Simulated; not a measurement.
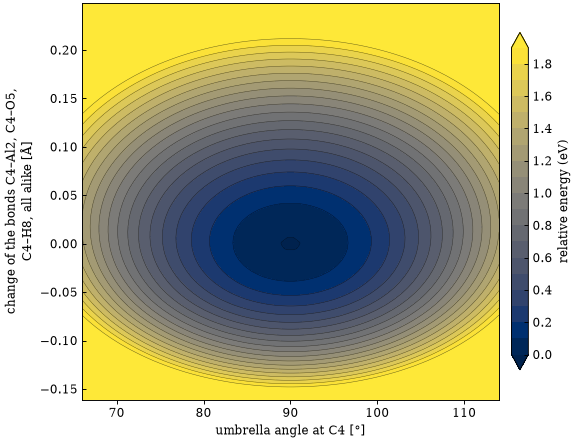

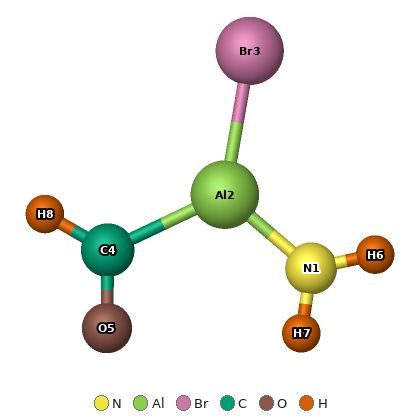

Energy landscape of CH3AlBrNO, SMILES [NH2][Al]([Br])[CH]=O. First axis: umbrella angle at C4 (between each of its bonds and their common axis; 90 is planar). Second axis: change of the bonds C4–Al2, C4–O5, C4–H8, all alike. Nothing is relaxed (all other coordinates rigid). Grid: 9 × 9 points; 72 points were computed and 9 follow by symmetry. Points are written as (first, second). All energies are given in eV relative to the lowest grid point. Theory: RKS PBE-D4/def2-SVP.

The picture shows filled contours, one colour for all values above the top of the scale. Between grid points the surface is interpolated. The second picture is the structure at the lowest point.

> Where are the wells?

The lowest grid point is at (90°, −0.007 Å). No other kind of well shows on this grid. The highest grid point, (114°, −0.161 Å), lies 4.05 eV above the lowest. Round the minimum the two coordinates are nearly uncoupled.

The values on the grid:

```
second ↓, first →    66    72    78    84    90    96   102   108   114
            0.249  3.25  2.91  2.66  2.50  2.45  2.50  2.66  2.91  3.25
            0.198  2.60  2.21  1.93  1.76  1.70  1.76  1.93  2.21  2.60
            0.146  2.02  1.59  1.27  1.08  1.02  1.08  1.27  1.59  2.02
            0.095  1.58  1.10  0.76  0.54  0.47  0.54  0.76  1.10  1.58
            0.044  1.33  0.80  0.42  0.19  0.11  0.19  0.42  0.80  1.33
           −0.007  1.34  0.76  0.34  0.09  0.00  0.09  0.34  0.76  1.34
           −0.059  1.71  1.08  0.62  0.34  0.25  0.34  0.62  1.08  1.71
           −0.110  2.56  1.87  1.37  1.07  0.97  1.07  1.37  1.87  2.56
           −0.161  4.05  3.30  2.77  2.44  2.33  2.44  2.77  3.30  4.05
```

Time for the 72 points that were run: 14 min on 1 thread of Intel(R) Xeon(R) Processor @ 2.50GHz (Skylake/Cascade Lake), on a shared host.
